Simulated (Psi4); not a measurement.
# C2H5BN (SMILES B[N]C=C): a chain of runs, part 2 of 3

Psi4 1.11. The steps go on from the part before.

## Step 4: The singlet cation: a structure relaxation at MP2/def2-SVPD (density fitting, density fitting for correlation) (run 3)

job.in

```
memory 1.6 GB

molecule m {
  1 1
  B     -0.864525     1.686635    -0.110038
  N     -0.489107     0.377407    -0.107733
  C     -0.136618    -0.839443    -0.103687
  C      1.172275    -1.274678     0.214986
  H     -1.298153     2.171860     0.904779
  H     -0.752738     2.325651    -1.126051
  H     -0.875743    -1.613114    -0.362701
  H      1.424268    -2.333092     0.202382
  H      1.933764    -0.541733     0.475056
  symmetry c1
}

set globals {
  geom_maxiter    50
  num_frozen_docc 4
}

energy_value, wavefunction = opt('mp2/def2-SVPD', return_wfn=True)
```

Run with:

```sh
psi4 -i job.in -o job.out -n 1
```

job.out:

```text
Psi4 1.11 release

gradient() will perform analytic gradient computation.
    SCF Algorithm Type (re)set to DF.

   => Loading Basis Set <=

    Name: DEF2-SVPD
    Role: ORBITAL
    Keyword: BASIS

         ---------------------------------------------------------
                                   SCF
                              RHF Reference
                        1 Threads,   1525 MiB Core
         ---------------------------------------------------------

  ==> Geometry <==

    Molecular point group: c1
    Full point group: C1

    Geometry (in Angstrom), charge = 1, multiplicity = 1:

       Center              X                  Y                   Z               Mass
    ------------   -----------------  -----------------  -----------------  -----------------
         B           -0.799694916898     1.714502257634    -0.086167235262    11.009305360000
         N           -0.424276916898     0.405274257634    -0.083862235262    14.003074004430
         C           -0.071787916898    -0.811575742366    -0.079816235262    12.000000000000
[... 5 lines of this table left out ...]
         H            1.998594083102    -0.513865742366     0.498926764738     1.007825032230

  Running in c1 symmetry.

  Rotational constants: A =      1.27159  B =      0.15439  C =      0.14290 [cm^-1]
  Rotational constants: A =  38121.37034  B =   4628.39260  C =   4284.03657 [MHz]
  Nuclear repulsion =   96.683091971191772

  Charge       = 1
  Multiplicity = 1
  Electrons    = 28
  Nalpha       = 14
  Nbeta        = 14

  ==> Algorithm <==

  SCF Algorithm Type is DF.
  DIIS enabled.
  MOM disabled.
  Fractional occupation disabled.
  Guess Type is SAD.
  Energy threshold   = 1.00e-10
  Density threshold  = 1.00e-10
  Integral threshold = 1.00e-12

  ==> Primary Basis <==

  Basis Set: DEF2-SVPD
    Blend: DEF2-SVPD
    Number of shells: 52
    Number of basis functions: 120
    Number of Cartesian functions: 128
    Spherical Harmonics?: true
    Max angular momentum: 2

   => Loading Basis Set <=

    Name: (DEF2-SVPD AUX)
    Role: JKFIT
    Keyword: DF_BASIS_SCF

  ==> Integral Setup <==

  DFHelper Memory: AOs need 0.046 GiB; user supplied 1.118 GiB.
  SCF_SUBTYPE=INCORE selected. In-core MEM_DF algorithm will be used.
  Using in-core AOs.

  ==> MemDFJK: Density-Fitted J/K Matrices <==

    J tasked:                   Yes
    K tasked:                   Yes
    wK tasked:                   No
    Memory [MiB]:              1144
    Algorithm:                 Core
    Schwarz Cutoff:           1E-12
    Mask sparsity (%):       0.5139
    Fitting Condition:        1E-10

   => Auxiliary Basis Set <=

  Basis Set: (DEF2-SVPD AUX)
    Blend: DEF2-UNIVERSAL-JKFIT
    Number of shells: 130
    Number of basis functions: 392
    Number of Cartesian functions: 460
    Spherical Harmonics?: true
    Max angular momentum: 4

  Minimum eigenvalue in the overlap matrix is 7.1489175367E-05.
  Reciprocal condition number of the overlap matrix is 7.9430738527E-06.
    Using symmetric orthogonalization.

  ==> Pre-Iterations <==

  SCF Guess: Superposition of Atomic Densities via on-the-fly atomic UHF (no occupation information).

   -------------------------
    Irrep   Nso     Nmo
   -------------------------
     A        120     120
   -------------------------
    Total     120     120
   -------------------------

  ==> Iterations <==

                           Total Energy        Delta E     RMS |[F,P]|

   @DF-RHF iter SAD:  -156.54448511992675   -1.56544e+02   0.00000e+00
   @DF-RHF iter   1:  -157.24419387595293   -6.99709e-01   2.21665e-03 DIIS/ADIIS
   @DF-RHF iter   2:  -157.30201689808862   -5.78230e-02   1.18972e-03 DIIS/ADIIS
   @DF-RHF iter   3:  -157.31442304903442   -1.24062e-02   5.08172e-04 DIIS/ADIIS
   @DF-RHF iter   4:  -157.31874796285101   -4.32491e-03   1.36070e-04 DIIS/ADIIS
   @DF-RHF iter   5:  -157.31937544095666   -6.27478e-04   5.23477e-05 DIIS
   @DF-RHF iter   6:  -157.31943854630859   -6.31054e-05   1.21761e-05 DIIS
   @DF-RHF iter   7:  -157.31944239198788   -3.84568e-06   2.88218e-06 DIIS
   @DF-RHF iter   8:  -157.31944252780880   -1.35821e-07   8.46237e-07 DIIS
   @DF-RHF iter   9:  -157.31944254025973   -1.24509e-08   3.21976e-07 DIIS
   @DF-RHF iter  10:  -157.31944254311779   -2.85806e-09   1.36006e-07 DIIS
   @DF-RHF iter  11:  -157.31944254355727   -4.39485e-10   4.14634e-08 DIIS
   @DF-RHF iter  12:  -157.31944254360246   -4.51905e-11   9.56096e-09 DIIS
   @DF-RHF iter  13:  -157.31944254360474   -2.27374e-12   1.95861e-09 DIIS
   @DF-RHF iter  14:  -157.31944254360457    1.70530e-13   1.11123e-09 DIIS
   @DF-RHF iter  15:  -157.31944254360442    1.42109e-13   8.05758e-10 DIIS
   @DF-RHF iter  16:  -157.31944254360502   -5.96856e-13   4.17774e-10 DIIS
   @DF-RHF iter  17:  -157.31944254360482    1.98952e-13   1.16445e-10 DIIS
   @DF-RHF iter  18:  -157.31944254360485   -2.84217e-14   3.87999e-11 DIIS
  Energy and wave function converged.

  ==> Post-Iterations <==

    Orbital Energies [Eh]
    ---------------------

    Doubly Occupied:

       1A    -15.858228     2A    -11.602235     3A    -11.532033
       4A     -7.814240     5A     -1.466782     6A     -1.255496
       7A     -1.091108     8A     -0.969221     9A     -0.921089
      10A     -0.841254    11A     -0.769373    12A     -0.757939
      13A     -0.667566    14A     -0.640992

    Virtual:

      15A     -0.257845    16A     -0.072287    17A     -0.057495
      18A     -0.046130    19A     -0.037950    20A     -0.019643
      21A      0.015816    22A      0.021298    23A      0.047042
[... 31 lines of this table left out ...]
     117A      3.225126   118A      3.241509   119A      3.487259
     120A      3.738882
[... 127 lines left out ...]
             Iter  Converged  Remaining    Residual
[... 100 lines left out ...]
	Measures of convergence in internal coordinates in au.
[... 131 lines left out ...]
   @DF-RHF iter   9:  -157.32034993209516   -1.53943e-07   6.11056e-07 DIIS
[... 23 lines left out ...]
    One-Electron Energy =                -395.8589414059844103
[... 82 lines left out ...]
	 Correlation Energy        =      -0.5004186751056026 [Eh]
[... 143 lines left out ...]
   @DF-RHF iter   2:  -157.32015075538482   -7.44209e-05   2.67991e-05 DIIS
[... 12 lines left out ...]
   @DF-RHF iter  15:  -157.32016954812070   -1.13687e-13   1.79981e-10 DIIS
[... 66 lines left out ...]
             Iter  Converged  Remaining    Residual
[... 94 lines left out ...]
	Measures of convergence in internal coordinates in au.
[... 89 lines left out ...]
   @DF-RHF iter   9:  -157.30590104116558   -4.47723e-07   8.30955e-07 DIIS
[... 23 lines left out ...]
    Nuclear Repulsion Energy =             97.9946262722448580
[... 83 lines left out ...]
	 Opposite-Spin Energy      =      -0.3868992204344432 [Eh]
[... 154 lines left out ...]
   @DF-RHF iter   1:  -157.31261278786221   -7.24375e-02   2.11709e-04 DIIS/ADIIS
[... 12 lines left out ...]
   @DF-RHF iter  14:  -157.31329882372714   -5.40012e-13   1.22086e-09 DIIS
[... 37 lines left out ...]
 Dipole Y            :          0.3542321           -1.2960672           -0.9418350
[... 74 lines left out ...]
	 SCS Correlation Energy    =      -0.5023197862194936 [Eh]
[... 138 lines left out ...]
   @DF-RHF iter   6:  -157.31786752031456   -7.65176e-07   2.30236e-06 DIIS
[... 15 lines left out ...]
    Final Occupation by Irrep:
[... 91 lines left out ...]
	 Singles Energy            =      -0.0000000000000000 [Eh]
[... 153 lines left out ...]
                           Total Energy        Delta E     RMS |[F,P]|
[... 13 lines left out ...]
   @DF-RHF iter  12:  -157.32021794538878   -3.81988e-11   9.75518e-09 DIIS
[... 37 lines left out ...]
 Dipole Y            :          0.3729198           -1.4301632           -1.0572435
[... 74 lines left out ...]
	 SCS Correlation Energy    =      -0.5009224112802265 [Eh]
[... 138 lines left out ...]
   @DF-RHF iter   6:  -157.30712818848230   -1.17780e-05   5.76055e-06 DIIS
[... 12 lines left out ...]
   @DF-RHF iter  19:  -157.30712948087040    6.82121e-13   6.39615e-11 DIIS
[... 80 lines left out ...]
    CGRSolver converged.
[... 106 lines left out ...]
   @DF-RHF iter   1:  -157.32104053375261    2.31954e-03   1.20695e-05 DIIS
[... 12 lines left out ...]
   @DF-RHF iter  14:  -157.32104348063555    3.69482e-13   4.73187e-11 DIIS
[... 79 lines left out ...]
    CGRSolver converged.
[... 84 lines left out ...]
	   Step    Total Energy     Delta E     Max Force     RMS Force      Max Disp      RMS Disp
[... 85 lines left out ...]
   @DF-RHF iter  10:  -157.32113457225955   -2.21689e-12   3.16319e-09 DIIS
[... 37 lines left out ...]
 Dipole Z            :         -0.1403912            0.4025661            0.2621749
[... 73 lines left out ...]
	 SCS Total Energy          =    -157.8216600994915950 [Eh]
[... 138 lines left out ...]
   @DF-RHF iter   7:  -157.32118253082831   -6.70997e-09   1.31219e-07 DIIS
[... 23 lines left out ...]
    Two-Electron Energy =                 141.7536797583501880
[... 82 lines left out ...]
	 Total Energy              =    -157.8215702271309056 [Eh]
[... 143 lines left out ...]
   @DF-RHF iter   3:  -157.32124690350793   -3.77399e-07   2.67621e-06 DIIS
[... 15 lines left out ...]
    Final Occupation by Irrep:
[... 90 lines left out ...]
	 Singles Energy            =      -0.0000000000000000 [Eh]
[... 142 lines left out ...]
                           Total Energy        Delta E     RMS |[F,P]|
[... 13 lines left out ...]
   @DF-RHF iter  12:  -157.32117933761168    1.42109e-13   3.71237e-10 DIIS
[... 63 lines left out ...]
  Reference energy  = -157.321179337611824
[... 95 lines left out ...]
	                                 ==> Convergence Check <==
[... 90 lines left out ...]
   @DF-RHF iter   8:  -157.32113855558973   -1.53477e-11   1.03183e-08 DIIS
[... 43 lines left out ...]
    Total Energy =                       -157.3211385556020900
[... 13 lines left out ...]
 L = 1.  Multiply by 2.5417464519 to convert [e a0] to [Debye]
 Dipole X            :         -0.3810730            1.2380030            0.8569300
 Dipole Y            :          0.4447124           -1.5558450           -1.1111326
 Dipole Z            :         -0.1447682            0.4092530            0.2644849
 Magnitude           :                                                    1.4278994

 ------------------------------------------------------------------------------------

	total time  =          1 seconds =       0.02 minutes

  //>>>>>>>>>>>>>>>>>>>>>>>>>>>>>>>>>>>//
  //               DFMP2               //
  //<<<<<<<<<<<<<<<<<<<<<<<<<<<<<<<<<<<//

  ==> Geometry <==

    Molecular point group: c1
    Full point group: C1

    Geometry (in Angstrom), charge = 1, multiplicity = 1:

       Center              X                  Y                   Z               Mass
    ------------   -----------------  -----------------  -----------------  -----------------
         B           -0.832246553093     1.693473076439    -0.063947316392    11.009305360000
         N           -0.326956486125     0.449785770444    -0.093724176336    14.003074004430
         C           -0.021361396914    -0.806750536321    -0.261170231028    12.000000000000
[... 5 lines of this table left out ...]
         H            1.711831486446    -0.580459133601     1.006661264659     1.007825032230

  Nuclear repulsion =   96.784580062897746
  Reference energy  = -157.321138555602090

  => Iterations <=

             Iter  Converged  Remaining    Residual
  CGR           1          0          1   1.514E-01
  CGR           2          0          1   4.396E-02
  CGR           3          0          1   8.570E-03
  CGR           4          0          1   3.354E-03
  CGR           5          0          1   1.257E-03
  CGR           6          0          1   7.024E-04
  CGR           7          0          1   2.856E-04
  CGR           8          0          1   1.550E-04
  CGR           9          0          1   9.351E-05
  CGR          10          0          1   2.265E-05
  CGR          11          0          1   4.500E-06
  CGR          12          1          0   7.930E-07

    CGRSolver converged.

   => Auxiliary Basis Set <=

  Basis Set: (DEF2-SVPD AUX)
    Blend: DEF2-UNIVERSAL-JKFIT
    Number of shells: 130
    Number of basis functions: 392
    Number of Cartesian functions: 460
    Spherical Harmonics?: true
    Max angular momentum: 4

	-----------------------------------------------------------
	 ==================> DF-MP2 Energies <====================
	-----------------------------------------------------------
	 Reference Energy          =    -157.3211385556020900 [Eh]
	 Singles Energy            =      -0.0000000000000000 [Eh]
	 Same-Spin Energy          =      -0.1153762305350027 [Eh]
	 Opposite-Spin Energy      =      -0.3850548336413094 [Eh]
	 Correlation Energy        =      -0.5004310641763121 [Eh]
	 Total Energy              =    -157.8215696197784155 [Eh]
	-----------------------------------------------------------
	 ================> DF-SCS-MP2 Energies <==================
	-----------------------------------------------------------
	 SCS Same-Spin Scale       =       0.3333333333333333 [-]
	 SCS Opposite-Spin Scale   =       1.2000000000000000 [-]
	 SCS Same-Spin Energy      =      -0.0384587435116676 [Eh]
	 SCS Opposite-Spin Energy  =      -0.4620658003695713 [Eh]
	 SCS Correlation Energy    =      -0.5005245438812389 [Eh]
	 SCS Total Energy          =    -157.8216630994833167 [Eh]
	-----------------------------------------------------------

  -Total Gradient:
     Atom            X                  Y                   Z
    ------   -----------------  -----------------  -----------------
       1       -0.000017176959     0.000072988466    -0.000091044781
       2       -0.000149831938     0.000157439897     0.000040385059
       3        0.000309174395    -0.000348139541    -0.000264822240
[... 5 lines of this table left out ...]
       9        0.000037771810     0.000028017999     0.000041915658

	total time  =          3 seconds =       0.05 minutes

    			-----------------------------------------

    			 OPTKING 3.0: for geometry optimizations

    			        with contributions from

    			-----------------------------------------

	                            ===> Fragment 1 <==

	 Z (Atomic Numbers)          Masses                          Geom
	       5.000000            11.009305         -1.57271805  3.20020032 -0.12084291
	       7.000000            14.003074         -0.61785821  0.84997192 -0.17711302
	       6.000000            12.000000         -0.04036719 -1.52453757 -0.49354021
[... 5 lines of this table left out ...]
	       1.000000             1.007825          3.23489268 -1.09690879  1.90231409

	 - Coordinate -           - BOHR/RAD -       - ANG/DEG -
	 R(1,2)           =         2.537419           1.342745
	 R(1,5)           =         2.280377           1.206723
	 R(1,6)           =         2.279920           1.206482
[... 23 lines of this table left out ...]
	 D(6,1,3,7)       =        -1.547930         -88.689850

	        --- Internal Coordinate Step in ANG or DEG, aJ/ANG or AJ/DEG ---
	-------------------------------------------------------------------------------
	           Coordinate      Previous         Force          Change          New
	           ----------      --------        ------          ------        ------
	               R(1,2)       1.34274       -0.00022        0.00013       1.34287
	               R(1,5)       1.20672       -0.00011       -0.00009       1.20663
	               R(1,6)       1.20648        0.00076        0.00023       1.20671
[... 23 lines of this table left out ...]
	           D(6,1,3,7)     -88.68985        0.00001        0.06845     -88.62140
	-------------------------------------------------------------------------------

	                                 ==> Convergence Check <==

	Measures of convergence in internal coordinates in au.

	Criteria marked as inactive (o), active & met (*), and active & unmet ( ).

	----------------------------------------------------------------------------------------------
	   Step    Total Energy     Delta E     Max Force     RMS Force      Max Disp      RMS Disp
	----------------------------------------------------------------------------------------------
	  Convergence Criteria     1.00e-06 *    3.00e-04 *             o    1.20e-03 *             o
	----------------------------------------------------------------------------------------------
	    31    -157.82156962    4.66e-08 *    2.22e-04 *    7.88e-05 o    1.32e-03      5.27e-04 o  ~
	----------------------------------------------------------------------------------------------

Next Geometry in Ang
	Fragment 1 (Ang)

	    B  -0.8322013921   1.6935660878  -0.0638265538
	    N  -0.3268147363   0.4497763076  -0.0934069959
	    C  -0.0216665713  -0.8065230618  -0.2606635553
[... 5 lines of this table left out ...]
	    H   1.7116371291  -0.5807242895   1.0069393846

    Final optimized geometry and variables:
    Molecular point group: c1
    Full point group: C1

    Geometry (in Angstrom), charge = 1, multiplicity = 1:

    B           -0.832246553093     1.693473076439    -0.063947316392
    N           -0.326956486125     0.449785770444    -0.093724176336
    C           -0.021361396914    -0.806750536321    -0.261170231028
[... 5 lines of this table left out ...]
    H            1.711831486446    -0.580459133601     1.006661264659

    Psi4 run time: 0:02:24.29

[set-up sections that repeat, and orbital energies of the middle runs, are left out above]
```

Standard output:

```text
Optimizer: Optimization complete!
```

Wall time 2.4 min (1 thread of Intel Xeon Platinum 8259CL at 2.50GHz (Skylake/Cascade Lake), shared host); peak memory 0.33 GiB.

Step by step:

```
step  energy from the first frame kept (eV)  largest force (eV/Å)
   0                                 0.0000                3.0551
   2                                -0.0937                0.3445
   4                                 0.0473                1.6787
   6                                -0.0935                0.4261
   8                                 0.1027                1.8639
  10                                 0.1944                2.1557
  12                                -0.0901                0.4030
  14                                -0.0679                0.7388
  16                                -0.1038                0.3265
  18                                -0.1051                0.2373
  20                                -0.1072                0.0625
  22                                -0.1073                0.0737
  24                                -0.1075                0.0150
  26                                -0.1074                0.0319
  28                                -0.1074                0.0938
  30                                -0.1074                0.0275
```

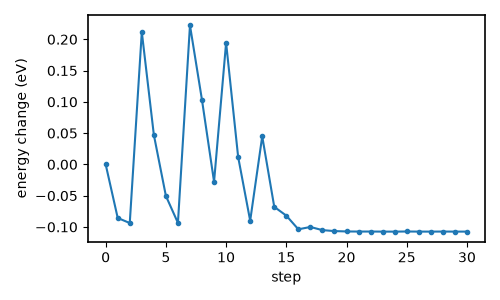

Energy along the run.

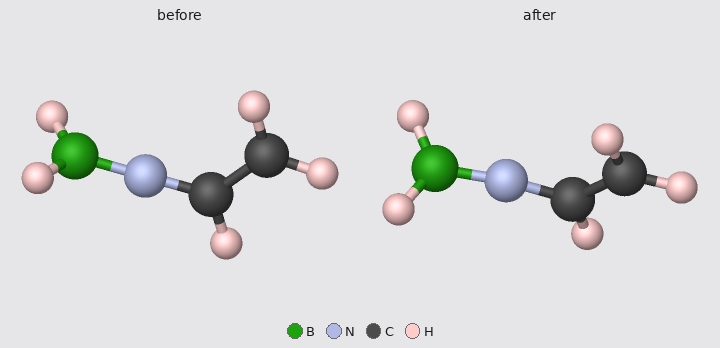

Before and after, at one scale.

After the run. Bond lengths: B1–N2 1.343 Å, N2–C3 1.304 Å, C3–C4 1.405 Å, B1–H5 1.207 Å, B1–H6 1.206 Å, C3–H7 1.096 Å, C4–H8 1.095 Å, C4–H9 1.095 Å. Angles: B1–N2–C3 169.6°, N2–C3–C4 117.0°, N2–B1–H5 117.5°, N2–B1–H6 117.5°, N2–C3–H7 121.4°, C4–C3–H7 121.6°, C3–C4–H8 121.6°, C3–C4–H9 119.0°, H5–B1–H6 124.9°, H8–C4–H9 119.4°.

## Step 5: The singlet anion: a single-point energy at MP2/def2-SVPD (density fitting, density fitting for correlation) (run 4)

input.in

```
memory 1600 mb

molecule molecule1 {
  -1 1
  B     -0.864525     1.686635    -0.110038
  N     -0.489107     0.377407    -0.107733
  C     -0.136618    -0.839443    -0.103687
  C      1.172275    -1.274678     0.214986
  H     -1.298153     2.171860     0.904779
  H     -0.752738     2.325651    -1.126051
  H     -0.875743    -1.613114    -0.362701
  H      1.424268    -2.333092     0.202382
  H      1.933764    -0.541733     0.475056
  symmetry c1
}

set {
  basis           def2-SVPD
  num_frozen_docc 4
}

energy_value = energy("mp2")
```

Run with:

```sh
psi4 input.in input.out -n 1
```

input.out (excerpt; [...] marks lines left out):

```text
[...]
  Running in c1 symmetry.
[...]
  Nuclear repulsion =   96.683091971191772
[...]
  Multiplicity = 1
[...]
  Nalpha       = 15
  Nbeta        = 15
[...]
    Number of basis functions: 120
[...]
   @DF-RHF iter   1:  -157.47152312644107   -9.27038e-01   4.27244e-03 DIIS/ADIIS
[...]
   @DF-RHF iter  13:  -157.63178284774119   -7.04858e-12   5.56504e-09 DIIS
[...]
    Orbital Energies [Eh]
    ---------------------
    Doubly Occupied:
       1A    -15.311744     2A    -11.091242     3A    -10.988273
       4A     -7.396493     5A     -0.974382     6A     -0.740287
       7A     -0.600225     8A     -0.494320     9A     -0.402930
      10A     -0.374368    11A     -0.344369    12A     -0.326915
      13A     -0.237226    14A     -0.166886    15A     -0.060264
[...]
  @DF-RHF Final Energy:  -157.63178284774119
   => Energetics <=
    Nuclear Repulsion Energy =             96.6830919711917716
    One-Electron Energy =                -409.6099007527224103
    Two-Electron Energy =                 155.2950259337894749
    Total Energy =                       -157.6317828477411922
[...]
```

Wall time 3.6 s (1 thread of Intel Xeon Platinum 8259CL at 2.50GHz (Skylake/Cascade Lake), shared host); peak memory 0.23 GiB.

[end of part 2 of 3]
